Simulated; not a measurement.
**Single-point calculation of NH (charge +1)**

The run: single-point calculation of NH (imidogen), charge +1, multiplicity 2. Method and program: B2PLYP/def2-TZVPP, UKS.

The geometry was optimised with wB97X-V/def2-SVP.

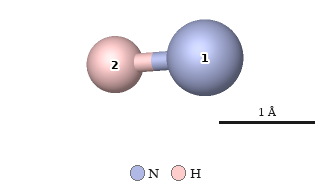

**Figure 1.** The input geometry (ball-and-stick view, seen at a tilt; atoms are numbered from 1 in the order of the input).

Results in brief:

| quantity | value |
| --- | --- |
| outcome | converged |
| total energy | −54.705628 hartree |
| SCF energy | −54.672652 hartree |
| basis functions | 45 |
| ⟨S²⟩ | 1.119 |
| SCF solution under orbital rotations | stable |
| hardware | 1 thread of Arm Neoverse V1, 24 GiB of memory available, shared host |
| wall time | 0.91 s |
| peak memory | 0.084 GiB |

Remarks:

⟨S²⟩ is 1.12 against 0.75 for a pure state: the solution is spin-contaminated.

The input:
```yaml
basis:
  gaussian:
    orbitals: def2-TZVPP
crystal:
  periodic: [false, false, false]
  atoms:
    - {symbol: "N", position_ang: [0.000000, 0.000000, -0.025100]}
    - {symbol: H, position_ang: [-0.000000, -0.000000, 1.061310]}
total_charge: 1
magnetization:
  spin_polarized: true
  initial_magnetization: 1
hamiltonian:
  xc: {name: B2PLYP}
correlation:
  frozen_orbitals: {H: 0, "N": 1}
```

Command:
```bash
dft run input.yaml --threads 1 --pin off --max-ram 3480MiB --events-out events.jsonl --progress --plain --runs-dir runs
```

Log:
```
Functional definition: B2PLYP
  name "B2PLYP"
  parameter a = 0.53
  parameter c = 0.27
  exchange = (1 - a)*b88_x + a*exact_x
  correlation = (1 - c)*lyp_c + c*(mp2_os + mp2_ss)
271 factors; integrals over basis functions are off by at most 1.0e-3 eV
mean field evaluation 1: about -1486.8916 eV, gradient 1.4e1 eV
mean field evaluation 2: about -1486.8908 eV, gradient 1.4e1 eV
mean field evaluation 4: about -1487.6099 eV, gradient 5.4e-1 eV
mean field evaluation 8: about -1487.6110 eV, gradient 6.9e-3 eV
mean field evaluation 16: about -1487.6830 eV, gradient 7.2e-1 eV
mean field evaluation 32: about -1487.6110 eV, gradient 9.5e-4 eV
mean field -1487.71857120 eV, -54.6726490799 hartree, gradient 7.3e-7 eV, S^2 1.119349; 2 other end points of the search recorded, 0 dependent functions left out
1 core orbitals not correlated: weight in the atoms' cores, before any rotation towards them, 1.000 or more for the frozen orbitals, at most 0.000 for the correlated occupied ones
reference -1487.71864043 eV, -54.6726516240 hartree; 3, 2 occupied and 41, 42 virtual orbitals, 271 factors
second order -3.32346895 eV of doubles, -0.00000000 eV of singles
Total energy: -1488.61597705 eV, -54.7056281364 hartree
```
